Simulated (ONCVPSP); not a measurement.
**An ONCV potential for Cu, from input to tests**

Task: generate the file, and judge it by its errors in other configurations, its logarithmic derivatives, its ghosts and its cutoff.

Program: ONCVPSP 4.0.1.1 (patched build). Reference atom: LDA (Perdew-Wang 92), scalar-relativistic, spherical and spin-unpolarised. All values are calculated.

## (1) The atom and the settings

The settings as typed:

| Property | Result |
| --- | --- |
| element | copper (Cu, Z = 29) |
| type | optimised norm-conserving Vanderbilt (ONCV) |
| frozen core | [Ne] |
| valence charge | 19 |
| reference configuration | 3s2 3p6 3d9 4s2 |
| partial waves | 3s+4s: rc 1.10 bohr, ncon 5, nbas 8, qcut 12.6 1/bohr, 2 projectors; 3p: rc 0.85 bohr, ncon 3, nbas 7, qcut 13.9 1/bohr, 1 projector; 3d: rc 1.45 bohr, ncon 5, nbas 10, qcut 8.5 1/bohr, 2 projectors, debl 2.3 Ha |
| local potential | polynomial inside 0.60 bohr (lpopt 5, dvloc0 2 Ha) |
| core correction | polynomial model core, fcfact 0.3 |

## (2) Generating the potential

Contents of Cu.dat:

```
# ATOM AND REFERENCE CONFIGURATION
# atsym  z   nc   nv     iexc    psfile
  Cu 29.00    3    4  -001012      upf
#
#   n    l    f
    1    0    2.00
    2    0    2.00
    2    1    6.00
    3    0    2.00
    3    1    6.00
    3    2    9.00
    4    0    2.00
#
# PSEUDOPOTENTIAL AND OPTIMIZATION
# lmax
    2
#
#   l,   rc,      ep,       ncon, nbas, qcut
    0    1.10    0.00    5    8   12.60
    1    0.85    0.00    3    7   13.90
    2    1.45    0.00    5   10    8.50
#
# LOCAL POTENTIAL
# lloc, lpopt,  rc(5),   dvloc0
    4    5    0.60    2.00
#
# VANDERBILT-KLEINMAN-BYLANDER PROJECTORs
# l, nproj, debl
    0    2    1.60
    1    1    1.50
    2    2    2.30
#
# MODEL CORE CHARGE
# icmod, fcfact, rcfact
    1    0.30    0.00
#
# LOG DERIVATIVE ANALYSIS
# epsh1, epsh2, depsh
   -6.00    5.00    0.04
#
# OUTPUT GRID
# rlmax, drl
    6.00    0.01
#
# TEST CONFIGURATIONS
# ncnf
    4
# nvcnf
#   n    l    f
    4
    3    0    2.00
    3    1    6.00
    3    2   10.00
    4    0    1.00
#
    4
    3    0    2.00
    3    1    6.00
    3    2   10.00
    4    0    0.00
#
    4
    3    0    2.00
    3    1    6.00
    3    2    9.00
    4    0    0.00
#
    4
    3    0    2.00
    3    1    6.00
    3    2    9.00
    4    0    1.00
#
```

On the command line:

```bash
$ oncvpsp.x < Cu.dat > Cu.out
```

The output, Cu.out (without the consistency checks and plot data):

```text
ONCVPSP  (Optimized Norm-Conservinng Vanderbilt PSeudopotential)
scalar-relativistic version 4.0.1.1, modified

#   n    l    f        energy (Ha)
    1    0    2.00    -3.2481129E+02
    2    0    2.00    -3.9181294E+01
    2    1    6.00    -3.3888387E+01
    3    0    2.00    -4.3884066E+00
    3    1    6.00    -2.8360573E+00
    3    2    9.00    -3.5991576E-01
    4    0    2.00    -2.2200894E-01

Reference configufation results
  iterations    32
  all-electron total energy (Ha)   -1.65218958D+03

Begin loop to  construct optimized pseudo wave functions
and semi-local pseudopoentials for all angular momenta

Calculating optimized projector #   1

 for l=   0

    Fraction of norm inside rc  0.916396
    Optimizing pswf for qcut=  12.60 a_B^-1,  ecut=  79.39 Ha
    Residual kinetic energy error=  7.92D-06 Ha

    Energy error per electron        Cutoff
         Ha          eV             Ha
         0.01000     0.27211       47.83
         0.00100     0.02721       60.31
         0.00010     0.00272       69.60
         0.00001     0.00027       78.62

Calculating optimized projector #   2

 for l=   0

    Fraction of norm inside rc  0.031235
    Optimizing pswf for qcut=  12.60 a_B^-1,  ecut=  79.39 Ha
    Residual kinetic energy error=  1.71D-06 Ha

    Energy error per electron        Cutoff
         Ha          eV             Ha
         0.01000     0.27211       32.03
         0.00100     0.02721       50.14
         0.00010     0.00272       62.59
         0.00001     0.00027       72.48

Calculating optimized projector #   1

 for l=   1

    Fraction of norm inside rc  0.688460
    Optimizing pswf for qcut=  13.89 a_B^-1,  ecut=  96.49 Ha
    Residual kinetic energy error=  4.24D-06 Ha

    Energy error per electron        Cutoff
         Ha          eV             Ha
         0.01000     0.27211       34.30
         0.00100     0.02721       43.13
         0.00010     0.00272       73.95
         0.00001     0.00027       89.50

   Wellstate for l =  2  n =  5
     eigenvalue =   1.9401
     asymptotic potential =   2.4401
     half-point radius =  3.5973

Calculating optimized projector #   1

 for l=   2

    Fraction of norm inside rc  0.843180
    Optimizing pswf for qcut=   8.50 a_B^-1,  ecut=  36.15 Ha
    Residual kinetic energy error=  6.24D-03 Ha

    Energy error per electron        Cutoff
         Ha          eV             Ha
         0.01000     0.27211       34.57
         0.00100     0.02721      120.98
         0.00010     0.00272      179.96
         0.00001     0.00027      196.98

Calculating optimized projector #   2

 for l=   2

    Fraction of norm inside rc  0.087363
    Optimizing pswf for qcut=   8.50 a_B^-1,  ecut=  36.15 Ha
    Residual kinetic energy error=  6.84D-03 Ha

    Energy error per electron        Cutoff
         Ha          eV             Ha
         0.01000     0.27211       34.68
         0.00100     0.02721       65.18
         0.00010     0.00272      198.26
         0.00001     0.00027      224.58

Construct Vanderbilt / Kleinmman-Bylander projectors

B matrix Hermiticity error, ll=   0
   1   2    4.9339E-04

  Orthonormal projector coefficients  3.1483E+01  3.8644E+00

B matrix Hermiticity error, ll=   2
   1   2   -2.3071E-04

  Orthonormal projector coefficients -9.5846E+00 -7.2236E+00

Model core correction analysis
  based on d2Exc/dn_idn_j

d2excae - all-electron derivatives

   -4.163030D-02   -3.903798D-02   -2.932084D-02   -1.819036D-03
   -3.903808D-02   -3.755091D-02   -2.856668D-02   -1.898405D-03
   -2.932111D-02   -2.856686D-02   -2.475035D-02   -2.020340D-03
   -1.819063D-03   -1.898428D-03   -2.020365D-03   -5.593409D-04

d2excps - pseudofunction derivatives with no core correction

   -4.688793D-02   -4.430317D-02   -2.974479D-02   -2.244635D-03
   -4.430336D-02   -4.225190D-02   -2.925906D-02   -2.291077D-03
   -2.974503D-02   -2.925922D-02   -2.664174D-02   -1.887460D-03
   -2.244704D-03   -2.291128D-03   -1.887484D-03   -5.854806D-04

rms 2nd derivative error    2.631418E-03

Polynomial model core charge

d2excps - pseudofunction derivatives with core correction

   -4.115573D-02   -3.937827D-02   -2.869895D-02   -1.887708D-03
   -3.937835D-02   -3.787799D-02   -2.829144D-02   -1.986566D-03
   -2.869909D-02   -2.829152D-02   -2.636055D-02   -1.826451D-03
   -1.887737D-03   -1.986593D-03   -1.826474D-03   -5.630513D-04

rms 2nd derivative error    5.112436E-04

Pseudoatom total energy -189.208405

Diagnostic tests using Vanderbilt-Kleinman-Bylander pseudopotentials
  1 or more projectors used as specified by nproj input data

   l    rcore       rmatch      e in        delta e   norm test  slope test

   0   1.1036626   1.1371722  -4.3884066   0.0000064   1.0002301   1.0002241
   0   1.1036626   1.1371722  -0.2220089   0.0000093   1.0000725   1.0000593

   1   0.8533421   0.8792514  -2.8360573  -0.0000510   0.9999908   1.0000527

   2   1.4532604   1.4973846  -0.3599158  -0.0000027   1.0001316   1.0001431
   2   1.4532604   1.4973846   1.9400842   0.0000435   1.0002178   1.0002178

 Testing for bound ghosts
   n   l    E NL Schr. Eq   E Basis Diag.   E Cutoff

   1   0       -4.388400       -4.388392    216.48
   2   0       -0.222000        0.036813    216.48

   2   1       -2.836108       -2.834011    211.98

   3   2       -0.359918       -0.358521    262.63

 Testing for highly-localized positive-energy ghosts
       l    <radius>/rc     E Basis Diag.   E Cutoff

Test configuration 0

   n   l     f        eae           eps        diff
   1   0  2.0000 -324.81129017
   2   0  2.0000  -39.18129372
   2   1  6.0000  -33.88838731
   3   0  2.0000   -4.38840659   -4.38840023    6.36D-06
   3   1  6.0000   -2.83605726   -2.83610829   -5.10D-05
   3   2  9.0000   -0.35991576   -0.35991850   -2.74D-06
   4   0  2.0000   -0.22200894   -0.22199964    9.31D-06

    Total energies and differences
      AE_ref= -1.65218958D+03  AE_tst= -1.65218958D+03  dif=  0.00D+00
      PS_ref= -1.89208405D+02  PS_tst= -1.89208405D+02  dif=  1.36D-12
      PSP excitation error= -1.36D-12

Test configuration 1

   n   l     f        eae           eps        diff
   1   0  2.0000 -324.61996195
   2   0  2.0000  -38.96871653
   2   1  6.0000  -33.67802090
   3   0  2.0000   -4.19494765   -4.19455253    3.95D-04
   3   1  6.0000   -2.64713068   -2.64626310    8.68D-04
   3   2 10.0000   -0.19566612   -0.19687626   -1.21D-03
   4   0  1.0000   -0.17853985   -0.17759962    9.40D-04

    Total energies and differences
      AE_ref= -1.65218958D+03  AE_tst= -1.65226354D+03  dif= -7.40D-02
      PS_ref= -1.89208405D+02  PS_tst= -1.89283763D+02  dif= -7.54D-02
      PSP excitation error=  1.40D-03

Test configuration 2

   n   l     f        eae           eps        diff
   1   0  2.0000 -324.93950587
   2   0  2.0000  -39.27851046
   2   1  6.0000  -33.98869132
   3   0  2.0000   -4.51415194   -4.51346817    6.84D-04
   3   1  6.0000   -2.96742625   -2.96605293    1.37D-03
   3   2 10.0000   -0.51474213   -0.51644722   -1.71D-03

    Total energies and differences
      AE_ref= -1.65218958D+03  AE_tst= -1.65195377D+03  dif=  2.36D-01
      PS_ref= -1.89208405D+02  PS_tst= -1.88975446D+02  dif=  2.33D-01
      PSP excitation error=  2.85D-03

Test configuration 3

   n   l     f        eae           eps        diff
   1   0  2.0000 -325.56606652
   2   0  2.0000  -39.91728589
   2   1  6.0000  -34.62600406
   3   0  2.0000   -5.13741963   -5.13874903   -1.33D-03
   3   1  6.0000   -3.58579148   -3.58675747   -9.66D-04
   3   2  9.0000   -1.10195248   -1.10408222   -2.13D-03

    Total energies and differences
      AE_ref= -1.65218958D+03  AE_tst= -1.65115671D+03  dif=  1.03D+00
      PS_ref= -1.89208405D+02  PS_tst= -1.88176008D+02  dif=  1.03D+00
      PSP excitation error=  4.79D-04

Test configuration 4

   n   l     f        eae           eps        diff
   1   0  2.0000 -325.16106617
   2   0  2.0000  -39.52375954
   2   1  6.0000  -34.23148671
   3   0  2.0000   -4.73655869   -4.73697260   -4.14D-04
   3   1  6.0000   -3.18461242   -3.18492257   -3.10D-04
   3   2  9.0000   -0.70584087   -0.70666272   -8.22D-04
   4   0  1.0000   -0.51184258   -0.51159878    2.44D-04

    Total energies and differences
      AE_ref= -1.65218958D+03  AE_tst= -1.65182606D+03  dif=  3.64D-01
      PS_ref= -1.89208405D+02  PS_tst= -1.88844952D+02  dif=  3.63D-01
      PSP excitation error=  7.27D-05
```

It took 4.9 s on 1 thread of Neoverse-N1, shared host.

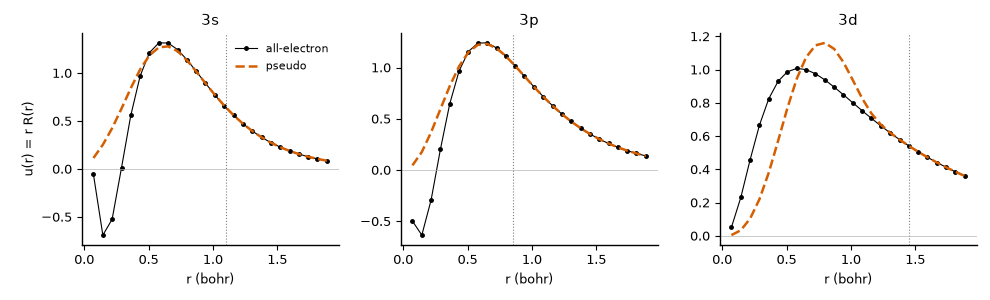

All-electron and pseudo partial waves (3s, 3p, 3d), with the matching radii dotted. The curves join 26 sampled radii, too few to resolve the innermost nodes.

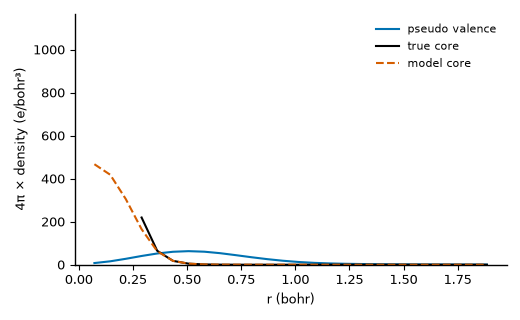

Valence density, true core and model core. The true core is left out near the nucleus, where the program caps it.

## (3) Transferability, from the output's test configurations

The tests as a table, with energies relative to 3s2 3p6 3d9 4s2.

| valence configuration | charge | ΔE all-electron (eV) | error AE − PS (meV) |
| --- | --- | --- | --- |
| 3s2 3p6 3d10 4s1 | 0 | -2.012 | +38 |
| 3s2 3p6 3d10 4s0 | +1 | 6.417 | +78 |
| 3s2 3p6 3d9 4s0 | +2 | 28.106 | +13 |
| 3s2 3p6 3d9 4s1 | +1 | 9.892 | +2.0 |

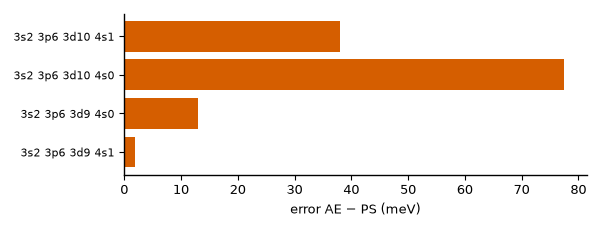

Error of the potential in each test configuration.

## (4) Does it scatter like the atom?

Taken from the files of the generation run. The phase is arctan(r·R′/R) of the radial function R, unwrapped, with energies in Ha. A pole is an energy at which the radial function vanishes at the test radius. The pseudo phase is shifted by a multiple of π to meet the all-electron one at the reference energy. Levels narrower than the energy grid can be missing from the poles. The last column is the largest difference on the grid between −0.5 and +0.5 Ha.

```tsv
channel	radius (bohr)	reference (Ha)	poles AE	poles PS	window around the reference with phases within 0.05 rad (Ha)	largest difference near zero (rad)
s	1.12	-0.22	-3.22	-3.22	the whole range	0.000
p	0.86	-2.84	1.71	1.58	the whole range	0.004
d	1.47	-0.36	0.14	0.14	the whole range	0.000
```

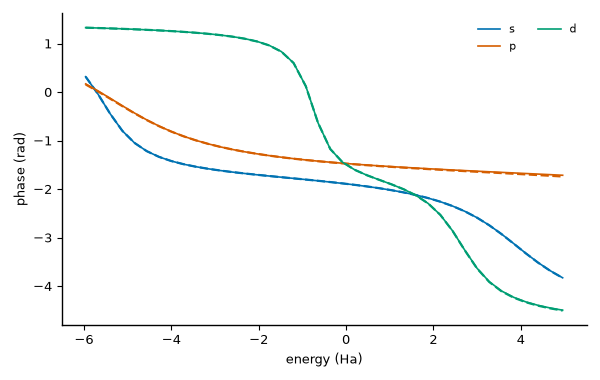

Phases by channel: all-electron solid, pseudo dashed.

## (5) Plane-wave cutoff and ghosts

From the same output: the cutoffs (Ha) at which the residual kinetic energy of the hardest occupied pseudo-wave falls to 1 and 0.1 mHa per electron are 121 Ha and 180 Ha.

The program's own ghost test: no bound ghost flagged; no localised positive-energy state flagged.

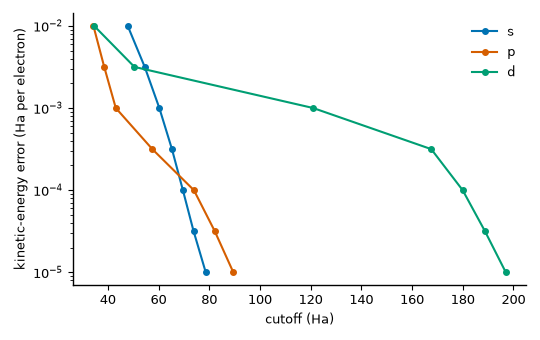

Convergence profile of the first projector's wave in each channel.

## (6) Outcome

```
                                                quantity                          value
  cutoffs for 1 and 0.1 mHa per electron, occupied waves              121 Ha and 180 Ha
                                            bound ghosts                     none found
                                          GHOST(+) flags             none at low energy
                            largest test error (AE − PS)  +78 meV, for 3s2 3p6 3d10 4s0
largest phase difference near zero energy, channels read                      0.004 rad
 rms error of d²Exc/dn², without and with the model core              2.63 and 0.51 mHa
```

**Reading.** The worst unpolarised test, 3s2 3p6 3d10 4s0, is off by 78 meV on 6.4 eV; by total energies transferability rates as fair. It counts as very hard, with 121 Ha needed at the looser tolerance. At the looser tolerance the 3d wave is the slowest; 3s needs 60 Ha. The program's ghost test flags no bound state. Near zero energy the phases of the channels with partial waves agree within 0.004 rad. All of this concerns the isolated atom, not yet a solid.
